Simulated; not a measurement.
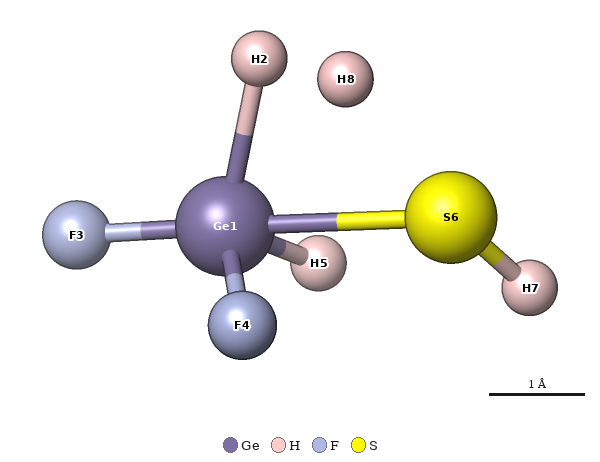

Fig. 1: The structure as given in the input (ball-and-stick view, seen at a tilt; atoms are numbered from 1 in the order of the input). Sticks mark near contacts.

## Run report: GeH4SF2, geometry relaxation (part 1 of 2)

- system: GeH4SF2
- method: RKS PBE/def2-SVP

The input holds or restrains some coordinates. It belongs to a series of runs on one base structure; here: pulled along the bonds that form and break, towards end B. Figures and captions count atoms from 1; the log counts them from 0 in places.

**Input file**
```yaml
crystal:
  periodic: [false, false, false]
  atoms:
    - { symbol: Ge, position_ang: [0.0, 0.0, 0.0] }
    - { symbol: H, position_ang: [0.0, 0.0, 1.9] }
    - { symbol: F, position_ang: [1.5842, 0.0, -0.5594] }
    - { symbol: F, position_ang: [-0.7913, 1.3709, -0.5594] }
    - { symbol: H, position_ang: [-0.73, -1.2648, -0.5162] }
    - { symbol: S, position_ang: [-2.4199, 0.0077, 0.8041] }
    - { symbol: H, position_ang: [-3.178, -0.8636, 0.0128] }
    - { symbol: H, position_ang: [-0.9767, 0.0031, 1.9513] }
basis:
  gaussian: { orbitals: def2-SVP }
hamiltonian:
  xc: pbe
relax:
  f_tol: 0.15
  max_steps: 25
  restrain:
    - { distance: [0, 5], at: 2.25, k: 30.0 }
    - { distance: [7, 1], at: 0.66, k: 30.0 }
    - { distance: [0, 1], at: 2.75, k: 30.0 }
    - { distance: [7, 5], at: 2.6, k: 30.0 }
```

Hardware: 2 threads of Intel Xeon (Sapphire Rapids), 32 GiB of memory available, shared host.

Command:
```bash
dft run input.yaml --threads 2 --pin off --max-ram 3072MiB --backend cpu --events-out ev --progress --plain --runs-dir out
```

**Output**
```
The last accepted step is kept in [file] (removed where the run ends without a failure and the disk answers)
Engine: dft, x86_64-unknown-linux-gnu
Functional definition: PBE
  parameter kappa = 0.804
  parameter beta = 0.06672455060314922
  exchange = pbe_x(kappa = kappa, mu = beta*pi^2/3)
  correlation = pbe_c(beta = beta)
1084 factors; their error is unknown
mean field evaluation 1: about -72812.4581 eV, gradient 5.2e1 eV
mean field evaluation 2: about -72776.5697 eV, gradient 1.3e2 eV
mean field evaluation 4: about -72816.7036 eV, gradient 1.3e1 eV
mean field evaluation 8: about -72817.1645 eV, gradient 1.7e-1 eV
mean field evaluation 16: about -72817.0897 eV, gradient 4.3e-4 eV
mean field -72817.08971475 eV, -2675.9786898208 hartree, gradient 5.9e-5 eV, S^2 0.000000; 0 other end points of the search recorded, 0 dependent functions left out
the calculation of the forces begins
reference -72817.08974645 eV, -2675.9786909860 hartree; 35, 35 occupied and 63, 63 virtual orbitals, 1084 factors
relax step   1: F+E_penalty+E_count = -72817.08971475 eV  Δ(F+E_penalty+E_count) = +0.000e0 eV  max|allowed force component| = 3.015e0 eV/Å  E_restraint = 22.28672099 eV  max|allowed force component, restraints' pulls added| = 2.705e1 eV/Å  Δτ_max = 0.0000 Å  (28 SCF iters, accepted)
  distance Ge 0 - S 5 = 2.5500 Å
  distance H 7 - H 1 = 0.9781 Å
  distance Ge 0 - H 1 = 1.9000 Å
  distance H 7 - S 5 = 1.8436 Å
these checks for a lower state are left out or cut short: starts, cluster_reference, orbital_swaps, neighbouring_geometries, increment
1084 factors; their error is unknown
mean field -72817.16678817 eV, -2675.9815222169 hartree, gradient 1.3e-5 eV, S^2 0.000000; 0 other end points of the search recorded, 0 dependent functions left out
[... from here on the field's lines of each further geometry are left out, up to the last ...]
relax step   2: F+E_penalty+E_count = -72817.16678817 eV  Δ(F+E_penalty+E_count) = -7.707e-2 eV  max|allowed force component| = 3.189e0 eV/Å  E_restraint = 8.61780054 eV  max|allowed force component, restraints' pulls added| = 1.530e1 eV/Å  Δτ_max = 0.1949 Å  (43 SCF iters, accepted)
relax step   3: F+E_penalty+E_count = -72817.56356955 eV  Δ(F+E_penalty+E_count) = -3.968e-1 eV  max|allowed force component| = 3.636e0 eV/Å  E_restraint = 1.61138378 eV  max|allowed force component, restraints' pulls added| = 6.536e0 eV/Å  Δτ_max = 0.1945 Å  (39 SCF iters, accepted)
relax step   4: F+E_penalty+E_count = -72818.85546297 eV  Δ(F+E_penalty+E_count) = -1.292e0 eV  max|allowed force component| = 3.707e0 eV/Å  E_restraint = 0.04497151 eV  max|allowed force component, restraints' pulls added| = 2.800e0 eV/Å  Δτ_max = 0.1945 Å  (34 SCF iters, accepted)
relax step   5: F+E_penalty+E_count = -72819.56306418 eV  Δ(F+E_penalty+E_count) = -7.076e-1 eV  max|allowed force component| = 2.869e0 eV/Å  E_restraint = 0.04719835 eV  max|allowed force component, restraints' pulls added| = 1.571e0 eV/Å  Δτ_max = 0.1946 Å  (34 SCF iters, accepted)
relax step   6: F+E_penalty+E_count = -72819.92555830 eV  Δ(F+E_penalty+E_count) = -3.625e-1 eV  max|allowed force component| = 1.816e0 eV/Å  E_restraint = 0.06778196 eV  max|allowed force component, restraints' pulls added| = 1.110e0 eV/Å  Δτ_max = 0.1950 Å  (33 SCF iters, accepted)
relax step   7: F+E_penalty+E_count = -72820.21656562 eV  Δ(F+E_penalty+E_count) = -2.910e-1 eV  max|allowed force component| = 1.601e0 eV/Å  E_restraint = 0.07617825 eV  max|allowed force component, restraints' pulls added| = 1.081e0 eV/Å  Δτ_max = 0.1998 Å  (35 SCF iters, accepted)
relax step   8: F+E_penalty+E_count = -72820.43157599 eV  Δ(F+E_penalty+E_count) = -2.150e-1 eV  max|allowed force component| = 1.443e0 eV/Å  E_restraint = 0.07909060 eV  max|allowed force component, restraints' pulls added| = 1.085e0 eV/Å  Δτ_max = 0.1949 Å  (34 SCF iters, accepted)
relax step   9: F+E_penalty+E_count = -72820.59092100 eV  Δ(F+E_penalty+E_count) = -1.593e-1 eV  max|allowed force component| = 1.527e0 eV/Å  E_restraint = 0.06961823 eV  max|allowed force component, restraints' pulls added| = 4.189e-1 eV/Å  Δτ_max = 0.1993 Å  (34 SCF iters, accepted)
relax step  10: F+E_penalty+E_count = -72820.60974769 eV  Δ(F+E_penalty+E_count) = -1.883e-2 eV  max|allowed force component| = 1.612e0 eV/Å  E_restraint = 0.06119668 eV  max|allowed force component, restraints' pulls added| = 9.100e-2 eV/Å  Δτ_max = 0.0957 Å  (26 SCF iters, accepted)
relax step  11: F+E_penalty+E_count = -72820.66567642 eV  Δ(F+E_penalty+E_count) = -5.593e-2 eV  max|allowed force component| = 1.113e0 eV/Å  E_restraint = 0.09693152 eV  max|allowed force component, restraints' pulls added| = 9.755e-1 eV/Å  Δτ_max = 0.1949 Å  (31 SCF iters, accepted)
relax step  12: F+E_penalty+E_count = -72820.70115015 eV  Δ(F+E_penalty+E_count) = -3.547e-2 eV  max|allowed force component| = 1.373e0 eV/Å  E_restraint = 0.09787516 eV  max|allowed force component, restraints' pulls added| = 1.062e0 eV/Å  Δτ_max = 0.1945 Å  (33 SCF iters, accepted)
relax step  13: F+E_penalty+E_count = -72820.75195877 eV  Δ(F+E_penalty+E_count) = -5.081e-2 eV  max|allowed force component| = 1.424e0 eV/Å  E_restraint = 0.06284609 eV  max|allowed force component, restraints' pulls added| = 1.441e-1 eV/Å  Δτ_max = 0.2000 Å  (30 SCF iters, accepted)
relax step  14: F+E_penalty+E_count = -72820.78254012 eV  Δ(F+E_penalty+E_count) = -3.058e-2 eV  max|allowed force component| = 8.117e-1 eV/Å  E_restraint = 0.11513958 eV  max|allowed force component, restraints' pulls added| = 1.423e0 eV/Å  Δτ_max = 0.1893 Å  (30 SCF iters, rejected (line search))
relax step  15: F+E_penalty+E_count = -72820.77320367 eV  Δ(F+E_penalty+E_count) = -2.124e-2 eV  max|allowed force component| = 1.238e0 eV/Å  E_restraint = 0.07325076 eV  max|allowed force component, restraints' pulls added| = 5.199e-1 eV/Å  Δτ_max = 0.0906 Å  (28 SCF iters, accepted)
relax step  16: F+E_penalty+E_count = -72820.77491816 eV  Δ(F+E_penalty+E_count) = -1.714e-3 eV  max|allowed force component| = 1.399e0 eV/Å  E_restraint = 0.06631697 eV  max|allowed force component, restraints' pulls added| = 2.331e-1 eV/Å  Δτ_max = 0.1000 Å  (28 SCF iters, accepted)
relax step  17: F+E_penalty+E_count = -72820.79209925 eV  Δ(F+E_penalty+E_count) = -1.718e-2 eV  max|allowed force component| = 1.323e0 eV/Å  E_restraint = 0.07850219 eV  max|allowed force component, restraints' pulls added| = 4.694e-1 eV/Å  Δτ_max = 0.1453 Å  (29 SCF iters, accepted)
the calculation of the forces begins
reference -72820.78173905 eV, -2676.1143692114 hartree; 35, 35 occupied and 63, 63 virtual orbitals, 1084 factors
relax step  18: F+E_penalty+E_count = -72820.78170778 eV  Δ(F+E_penalty+E_count) = +1.039e-2 eV  max|allowed force component| = 1.620e0 eV/Å  E_restraint = 0.05945653 eV  max|allowed force component, restraints' pulls added| = 4.627e-2 eV/Å  Δτ_max = 0.0902 Å  (28 SCF iters, accepted)
  distance Ge 0 - S 5 = 2.2392 Å
  distance H 7 - H 1 = 0.7214 Å
  distance Ge 0 - H 1 = 2.7566 Å
  distance H 7 - S 5 = 2.6058 Å
1084 factors; their error is unknown
mean field evaluation 160: about -72820.7817 eV, gradient 4.5e-3 eV
```

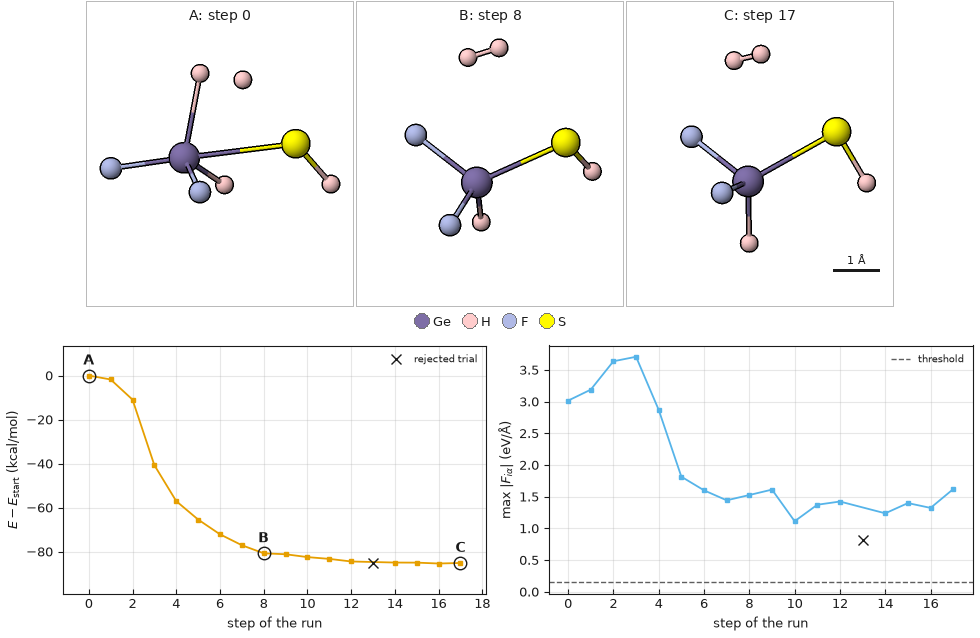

Fig. 2: Frames of the restrained relaxation (ball-and-stick view, seen at a tilt) above the curves, on which the letters mark them (the first geometry is step 0 here and step 1 in the log).

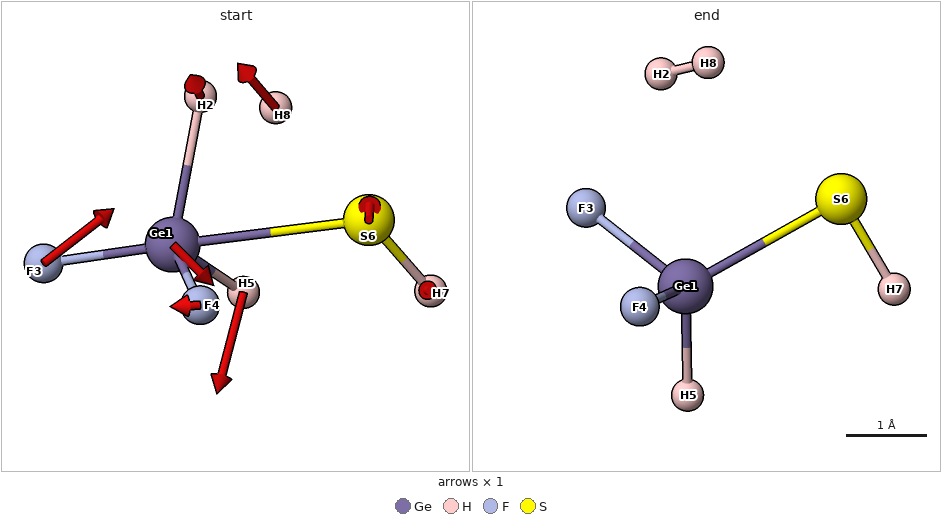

Fig. 3: Before (left) and after (right) the restrained relaxation, at one scale (ball-and-stick view, seen at a tilt). The red arrows give the displacements, at true length. Over 17 geometry steps the energy falls by 85.1 kcal/mol. The largest force component goes from 3 to 1.6 eV/Å. The line search rejected the trial step at point 13 (counted from 0) and went back. The atom that moves furthest after the best rigid fit is H5 (1.37 Å). By element the largest moves are H 1.37 Å, F 1.21 Å, Ge 0.74 Å, S 0.72 Å. Distances before and after: Ge1–H2 1.900 → 2.757 Å, Ge1–S6 2.550 → 2.239 Å, H2–H8 0.978 → 0.721 Å, Ge1–F3 1.680 → 1.749 Å. New bonds form: H2–H8 (0.98 → 0.72 Å). Among the angles that change: F3–Ge1–S6 178.9° → 110.2°, H5–Ge1–S6 70.1° → 114.5°, F4–Ge1–S6 69.8° → 111.3°. (Atoms are counted from 1 in the order of the input.)

```
mean field -72820.78170778 eV, -2676.1143680622 hartree, gradient 6.1e-6 eV, S^2 0.000000; 1 other end points of the search recorded, 0 dependent functions left out
the calculation of the forces begins
reference -72820.78173905 eV, -2676.1143692114 hartree; 35, 35 occupied and 63, 63 virtual orbitals, 1084 factors
Total energy: -72820.78173905 eV, -2676.1143692114 hartree
Atom 0 at    -0.586288    -0.196444    -0.414823 Å, force    -0.341746    -0.134462     0.003354 eV/Å
Atom 1 at     0.097017     0.422566     2.183042 Å, force     1.620432    -0.702597    -0.519708 eV/Å
Atom 2 at     0.919241    -0.730142     0.296572 Å, force     0.006978     0.014363     0.032904 eV/Å
Atom 3 at    -0.334073     1.510268    -0.684262 Å, force     0.010995     0.013874     0.012555 eV/Å
Atom 4 at    -0.744562    -0.887378    -1.789259 Å, force     0.006007     0.021573     0.024607 eV/Å
Atom 5 at    -2.280537    -0.553764     1.004914 Å, force     0.131888    -0.032393    -0.309193 eV/Å
Atom 6 at    -3.070326    -1.017292    -0.009180 Å, force     0.009024    -0.000063     0.003646 eV/Å
Atom 7 at    -0.512171     0.705486     2.446196 Å, force    -1.443578     0.819705     0.751836 eV/Å
Dipole moment:    -0.409729    -0.300911    -0.263637 e Å
```

Timing: the PBE/def2-SVP relaxation behind this (8 atoms in its input) needed 22 s of wall time on 2 threads of Intel Xeon Platinum 8488C (Sapphire Rapids). The machine was shared, so the time is rough. The program was a development build.
